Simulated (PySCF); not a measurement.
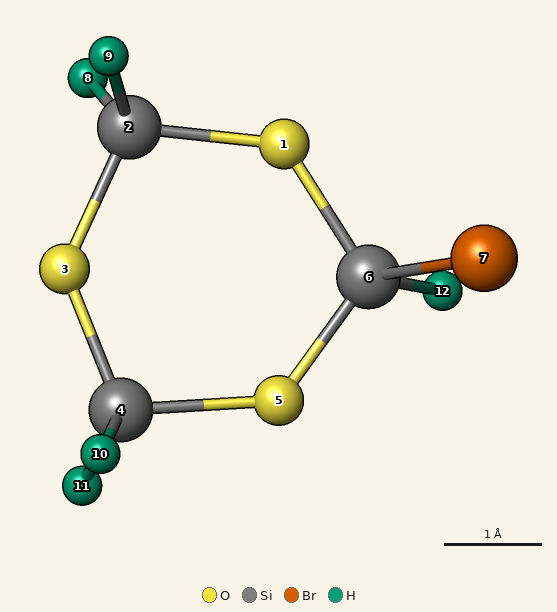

Figure 1. The starting structure (ball-and-stick view, seen at an oblique angle; atoms are numbered from 1 in the order of the input).

## Si3H5BrO3: geometry relaxation

- system: Si3H5BrO3, SMILES Br[SiH]1O[SiH2]O[SiH2]O1
- method: PBE0-D3(BJ)/def2-SVP geometry optimisation, gas phase (PySCF 2.14.0)

## Log
```
step   0  E = -3669.95651657  max force = 0.032377
step   1  E = -3669.97303455  max force = 0.008252
step   2  E = -3669.97385649  max force = 0.003261
step   3  E = -3669.97402307  max force = 0.001302
step   4  E = -3669.97406215  max force = 0.000861
step   5  E = -3669.97414080  max force = 0.001715
step   6  E = -3669.97419483  max force = 0.002182
step   7  E = -3669.97426036  max force = 0.001694
step   8  E = -3669.97429808  max force = 0.000633
step   9  E = -3669.97430873  max force = 0.000163
optimisation converged
```

## Trajectory as extended XYZ (Å, eV, eV/Å), 9 of the 10 frames kept, from step=0 to step=9
```
12
Properties=species:S:1:pos:R:3:forces:R:3 step=0 energy=-99864.60345
O     0.1007   -1.5235    0.2212   -0.9209  -0.3768   0.4282
Si    1.2631   -0.9343   -0.7469    0.8833  -0.3755   0.0018
O     0.9834    0.6524   -0.9928    1.4417  -0.3039  -0.9397
Si   -0.0764    1.6905   -0.4127   -1.6649   0.8587   0.2415
O    -1.1539    0.8339    0.5060   -0.2481   0.9062  -0.1368
Si   -1.1511   -0.7160    0.9104    0.0957  -1.0264   0.6554
Br   -0.7990   -0.8188    3.0541   -0.0628  -0.1267   0.7878
H     1.0984   -1.5913   -2.0240    0.3715  -0.4630  -0.7109
H     2.4939   -1.0578    0.0368    0.6038  -0.1854  -0.2042
H     0.5606    2.6059    0.4980    0.3959   0.8954   0.2662
H    -0.8996    2.1504   -1.5304   -0.0134   0.6866  -0.3147
H    -2.3816   -1.3190    0.4971   -0.8819  -0.4894  -0.0744
12
Properties=species:S:1:pos:R:3:forces:R:3 step=1 energy=-99865.05293
O     0.0838   -1.5201    0.2319   -0.1250   0.0594  -0.0969
Si    1.3008   -0.9591   -0.7672   -0.2995   0.2202   0.3189
O     1.0002    0.6582   -1.0137    0.2984  -0.0871  -0.1414
Si   -0.1066    1.7312   -0.4206   -0.4240  -0.4244   0.1643
O    -1.1689    0.8318    0.5154    0.0386   0.1165  -0.1079
Si   -1.1902   -0.7535    0.9617    0.4117   0.0353  -0.0200
Br   -0.8937   -0.8786    3.1446   -0.0488  -0.0226   0.0956
H     1.2101   -1.6547   -2.0651    0.1201  -0.1323  -0.1110
H     2.5885   -1.1152   -0.0533    0.1144  -0.0738  -0.1045
H     0.5555    2.7195    0.4488    0.0750   0.2269   0.0130
H    -0.8837    2.2948   -1.5473    0.0433   0.1934  -0.0195
H    -2.4572   -1.3816    0.5824   -0.2043  -0.1115   0.0094
12
Properties=species:S:1:pos:R:3:forces:R:3 step=2 energy=-99865.07529
O     0.0794   -1.5195    0.2288   -0.0666   0.0634  -0.0751
Si    1.2977   -0.9560   -0.7658   -0.0952   0.0685   0.0863
O     1.0044    0.6615   -1.0170    0.1295  -0.0695  -0.0501
Si   -0.1162    1.7255   -0.4205   -0.1677  -0.1008   0.1265
O    -1.1762    0.8286    0.5155    0.0537   0.0866  -0.1137
Si   -1.1877   -0.7560    0.9681    0.0879  -0.0828   0.0334
Br   -0.9034   -0.8852    3.1570   -0.0168   0.0031   0.0035
H     1.2293   -1.6652   -2.0668    0.0453  -0.0379   0.0099
H     2.5998   -1.1265   -0.0750    0.0225  -0.0262  -0.0470
H     0.5510    2.7348    0.4377   -0.0078   0.0441  -0.0282
H    -0.8728    2.3256   -1.5472    0.0161   0.0552   0.0220
H    -2.4665   -1.3948    0.6028   -0.0008  -0.0036   0.0325
12
Properties=species:S:1:pos:R:3:forces:R:3 step=3 energy=-99865.07982
O     0.0728   -1.5178    0.2198   -0.0376   0.0264  -0.0510
Si    1.2954   -0.9543   -0.7675    0.0126  -0.0013   0.0003
O     1.0098    0.6640   -1.0178    0.0253  -0.0231   0.0010
Si   -0.1208    1.7223   -0.4193   -0.0251   0.0279   0.0515
O    -1.1804    0.8255    0.5103    0.0129   0.0196  -0.0669
Si   -1.1868   -0.7584    0.9705    0.0000  -0.0529   0.0579
Br   -0.8981   -0.8812    3.1595    0.0055   0.0099  -0.0108
H     1.2420   -1.6725   -2.0657   -0.0041  -0.0015   0.0122
H     2.6018   -1.1386   -0.0876   -0.0014   0.0055   0.0011
H     0.5401    2.7424    0.4340   -0.0007  -0.0134  -0.0090
H    -0.8676    2.3425   -1.5418   -0.0048  -0.0060   0.0008
H    -2.4695   -1.4010    0.6233    0.0172   0.0087   0.0130
12
Properties=species:S:1:pos:R:3:forces:R:3 step=4 energy=-99865.08089
O     0.0666   -1.5174    0.2115   -0.0306  -0.0027  -0.0386
Si    1.2938   -0.9540   -0.7694    0.0323  -0.0108  -0.0069
O     1.0129    0.6652   -1.0160   -0.0009  -0.0009   0.0113
Si   -0.1223    1.7214   -0.4186    0.0140   0.0376   0.0128
O    -1.1832    0.8230    0.5051   -0.0161  -0.0062  -0.0375
Si   -1.1874   -0.7599    0.9716    0.0035  -0.0116   0.0443
Br   -0.8837   -0.8737    3.1586    0.0098   0.0072  -0.0049
H     1.2450   -1.6718   -2.0679   -0.0120   0.0035   0.0057
H     2.5987   -1.1442   -0.0880   -0.0057   0.0102   0.0082
H     0.5353    2.7425    0.4357    0.0039  -0.0162  -0.0001
H    -0.8650    2.3450   -1.5420   -0.0068  -0.0144  -0.0012
H    -2.4722   -1.4034    0.6370    0.0087   0.0042   0.0068
12
Properties=species:S:1:pos:R:3:forces:R:3 step=6 energy=-99865.08450
O     0.0269   -1.5225    0.1635    0.0005  -0.0899   0.0012
Si    1.2827   -0.9575   -0.7791    0.0383  -0.0064  -0.0026
O     1.0266    0.6688   -0.9995   -0.0574   0.0531   0.0291
Si   -0.1280    1.7186   -0.4186    0.1084   0.0035  -0.0800
O    -1.2038    0.8127    0.4742   -0.0941  -0.0609   0.0544
Si   -1.1883   -0.7615    0.9763    0.0224   0.1122  -0.0296
Br   -0.7767   -0.8233    3.1469    0.0132  -0.0054   0.0191
H     1.2506   -1.6578   -2.0867   -0.0113   0.0056  -0.0104
H     2.5714   -1.1745   -0.0748   -0.0055   0.0089   0.0081
H     0.5134    2.7357    0.4508    0.0071  -0.0011   0.0127
H    -0.8504    2.3444   -1.5540   -0.0058  -0.0094   0.0001
H    -2.4857   -1.4103    0.7187   -0.0157  -0.0102  -0.0022
12
Properties=species:S:1:pos:R:3:forces:R:3 step=7 energy=-99865.08628
O     0.0033   -1.5304    0.1385    0.0112  -0.0704   0.0079
Si    1.2751   -0.9629   -0.7822    0.0099   0.0077   0.0047
O     1.0310    0.6676   -0.9877   -0.0470   0.0378   0.0214
Si   -0.1301    1.7174   -0.4213    0.0835  -0.0234  -0.0584
O    -1.2188    0.8100    0.4569   -0.0678  -0.0391   0.0476
Si   -1.1871   -0.7575    0.9775    0.0121   0.0871  -0.0386
Br   -0.7089   -0.7932    3.1362    0.0109  -0.0043   0.0166
H     1.2507   -1.6484   -2.0976   -0.0001   0.0002  -0.0073
H     2.5530   -1.1914   -0.0624    0.0004   0.0006  -0.0010
H     0.5032    2.7305    0.4584    0.0006   0.0083   0.0054
H    -0.8415    2.3407   -1.5648   -0.0017   0.0034   0.0021
H    -2.4912   -1.4096    0.7660   -0.0120  -0.0079  -0.0004
12
Properties=species:S:1:pos:R:3:forces:R:3 step=8 energy=-99865.08731
O    -0.0138   -1.5386    0.1228    0.0105  -0.0247   0.0065
Si    1.2686   -0.9687   -0.7831   -0.0078   0.0108   0.0059
O     1.0319    0.6647   -0.9787   -0.0228   0.0090   0.0083
Si   -0.1317    1.7161   -0.4249    0.0325  -0.0227  -0.0166
O    -1.2316    0.8097    0.4446   -0.0221  -0.0085   0.0158
Si   -1.1856   -0.7523    0.9778   -0.0005   0.0278  -0.0195
Br   -0.6559   -0.7687    3.1266    0.0071   0.0002   0.0058
H     1.2506   -1.6437   -2.1042    0.0049  -0.0023  -0.0016
H     2.5395   -1.2041   -0.0535    0.0031  -0.0039  -0.0052
H     0.4954    2.7274    0.4618   -0.0033   0.0082  -0.0021
H    -0.8347    2.3386   -1.5737    0.0009   0.0075   0.0017
H    -2.4940   -1.4075    0.8020   -0.0024  -0.0015   0.0009
12
Properties=species:S:1:pos:R:3:forces:R:3 step=9 energy=-99865.08760
O    -0.0237   -1.5436    0.1153    0.0066   0.0010   0.0042
Si    1.2639   -0.9730   -0.7832   -0.0076   0.0062   0.0018
O     1.0310    0.6617   -0.9741   -0.0067  -0.0058   0.0004
Si   -0.1332    1.7147   -0.4278    0.0021  -0.0084   0.0042
O    -1.2395    0.8096    0.4370    0.0012   0.0056  -0.0038
Si   -1.1845   -0.7487    0.9788   -0.0040  -0.0049  -0.0018
Br   -0.6219   -0.7506    3.1204    0.0034   0.0023   0.0002
H     1.2503   -1.6435   -2.1068    0.0027  -0.0016   0.0009
H     2.5320   -1.2127   -0.0501    0.0017  -0.0031  -0.0036
H     0.4897    2.7266    0.4615   -0.0024   0.0031  -0.0036
H    -0.8306    2.3382   -1.5795    0.0008   0.0038   0.0002
H    -2.4948   -1.4060    0.8260    0.0019   0.0019   0.0010
```

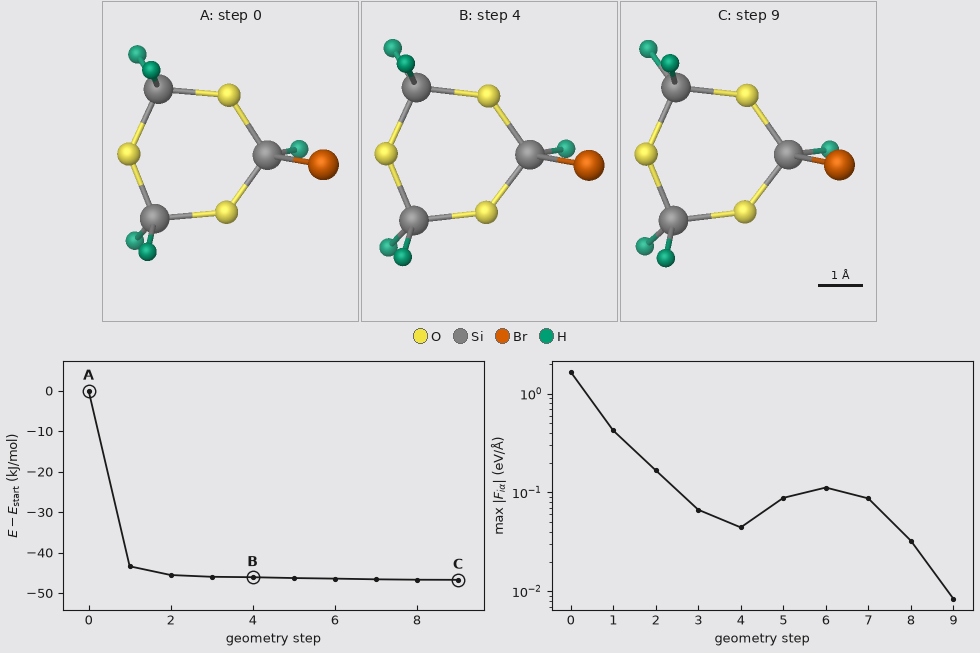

Figure 2. Frames of the relaxation (ball-and-stick view, seen on its broad side) above the curves, on which the letters mark them (steps are counted from 0).

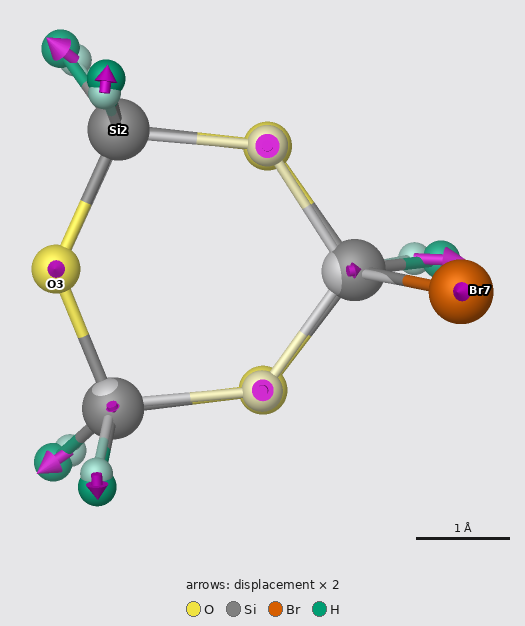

Figure 3. Start (faint) and end (solid) with the displacements as pink arrows, magnified 2 times (ball-and-stick view, seen on its broad side). The two geometries are laid on each other by the best rigid fit. The atom that moves furthest after the best rigid fit is H12 (0.30 Å). Largest moves by element: H 0.30 Å, O 0.17 Å, Br 0.11 Å, Si 0.08 Å. Among the contacts that change: O3–Si4 1.593 → 1.662 Å, O5–Si6 1.602 → 1.651 Å, O1–Si2 1.623 → 1.671 Å, Si4–H10 1.440 → 1.484 Å. Among the angles that change: H8–Si2–H9 122.0° → 112.1°, O5–Si4–H11 102.7° → 108.6°, O1–Si2–H9 104.6° → 109.7°. Over 9 geometry steps the energy falls by 46.7 kJ/mol. Largest force component: 1.7 eV/Å at the start, 0.0084 eV/Å at the end. (Atoms are counted from 1 in the order of the input.)

The run was set up as follows.

## Input
```
{"job": {"xc": "PBE0", "basis": "def2-SVP", "d3": "d3bj", "grid": 2, "kind": "geom", "shake": 0.01}, "charge": 0, "multiplicity": 1}
O      0.100689    -1.523486     0.221170
Si     1.263075    -0.934252    -0.746870
O      0.983432     0.652362    -0.992806
Si    -0.076422     1.690519    -0.412684
O     -1.153920     0.833925     0.506038
Si    -1.151102    -0.716002     0.910392
Br    -0.798960    -0.818834     3.054127
H      1.098386    -1.591316    -2.023996
H      2.493862    -1.057845     0.036844
H      0.560653     2.605943     0.498047
H     -0.899631     2.150359    -1.530398
H     -2.381571    -1.318958     0.497136
```

The first line tells a small driver script what to run in PySCF; the rest is the geometry in Å.

Run as:
```bash
OMP_NUM_THREADS=1 python <driver script> task.json out
```

## Results in brief

```csv
quantity,value
outcome,converged
total energy,−3669.974309 hartree
dipole moment,1.34 D
point group,Cs
hardware,"1 CPU thread, shared host"
wall time,1.7 min
peak memory,0.82 GiB
```

Hardware used: one thread of Intel Xeon 6975P-C. The machine was shared with other jobs.
